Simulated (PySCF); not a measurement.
# C3H9ClSi2: what the fields show

The calculation's input:

```
{"job": {"kind": "nmr", "xc": "PBE0", "basis": "pcSseg-1"}, "charge": 0, "multiplicity": 1}
C     -1.728510    -1.372513    -0.278226
C     -1.010289    -0.294018     0.005740
C     -1.406611     1.058856    -0.506604
Si     0.582741    -0.344796     1.031315
Si     2.420397     0.409478    -0.168827
Cl     0.859033    -2.254379     1.688610
H     -2.628578    -1.324308    -0.873319
H     -1.452222    -2.351673     0.074804
H     -2.345172     1.013226    -1.055009
H     -1.517260     1.758378     0.320266
H     -0.633729     1.450549    -1.167391
H      0.319712     0.427929     2.257125
H      3.525842    -0.547565    -0.226424
H      2.064394     0.738683    -1.553688
H      2.945840     1.640143     0.429716
```

Command:

```sh
OMP_NUM_THREADS=1 python probes_run.py task.json out
```

Geometry: GFN2-xTB.

Level of theory: PBE0/pcSseg-1, SCF density, gas phase, non-relativistic in PySCF 2.14.0.

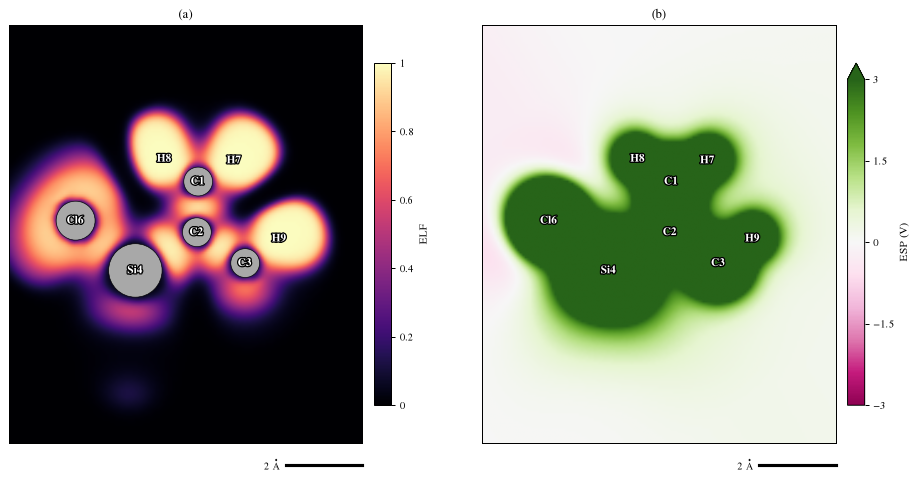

Figure 1. (a) ELF; (b) molecular electrostatic potential on the plane of atoms H7, C1 and H8. Grey discs cover the atomic cores in the ELF map.

**Interpret the plot.**

- The plane passes through C, Si, Cl and H nuclei.
- C–C (1.33 Å): the ELF peaks at about 0.90 between the atoms: a multiple bond.
- C–Si (1.90 Å): the ELF peaks at about 0.95 between the atoms, as expected for a covalent bond.
- Si–Cl (2.04 Å): the ELF peaks at about 0.90 between the atoms (a polar covalent bond).
- C–H (1.08 Å): the ELF climbs to about 1 towards the hydrogen, as it does in any bond to H (an ordinary covalent bond to hydrogen).
- C–C (1.50 Å): the ELF peaks at about 0.95 between the atoms; localised, covalent bonding.
- The ELF also peaks beside Cl6, away from the bonds: lone-pair regions.
- In this plane, outside the dense part of the molecule, the potential is most negative (−0.6 V) near Cl6.

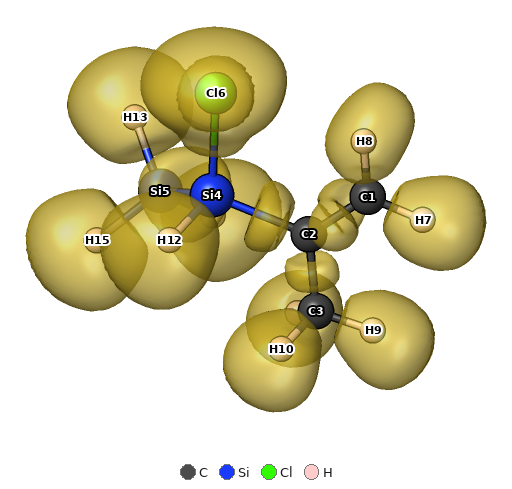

Figure 2. Isosurface of the ELF at 0.75 (yellow), seen at a tilt. Core shells and regions of very low density are left out.

**Where are the electrons localised?**

At this value the surface marks out two regions between bonded C–C atoms (shared pairs), one region between bonded C–Si atoms (shared pairs), one region between bonded Si–Si atoms (shared pairs), nine regions around hydrogen nuclei and one region on Cl in which the atom's valence shell and bonds are merged.

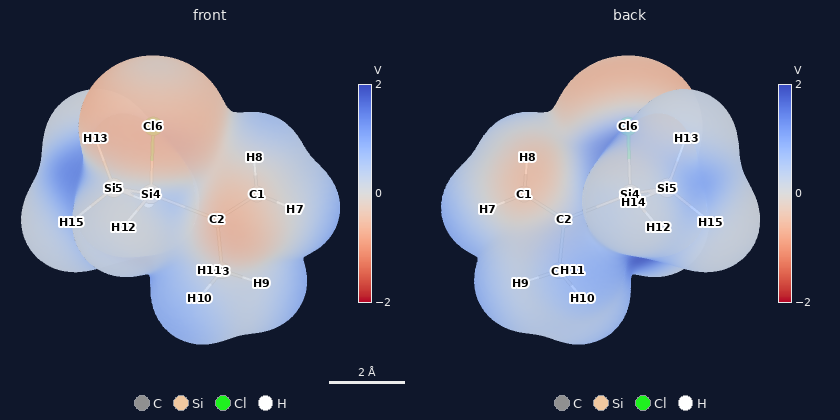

Figure 3. The molecular electrostatic potential painted on the density surface at 0.002 e/bohr³, seen from the front and from behind; red is negative and blue positive.

**Describe the electrostatic potential map.**

The most negative region (about −0.6 V) lies over C1, C2 and Cl6, the most positive (about +1.6 V) over Si4 and Si5.

**What dipole moment does the calculation give?**

Its dipole moment is 1.90 D.

Timing: the PBE0/pcSseg-1 NMR shielding run behind this (15 atoms in its input) took 51 s on one thread of Arm Neoverse N1, with a peak memory of 0.76 GiB. The host was shared, so the time is rough.
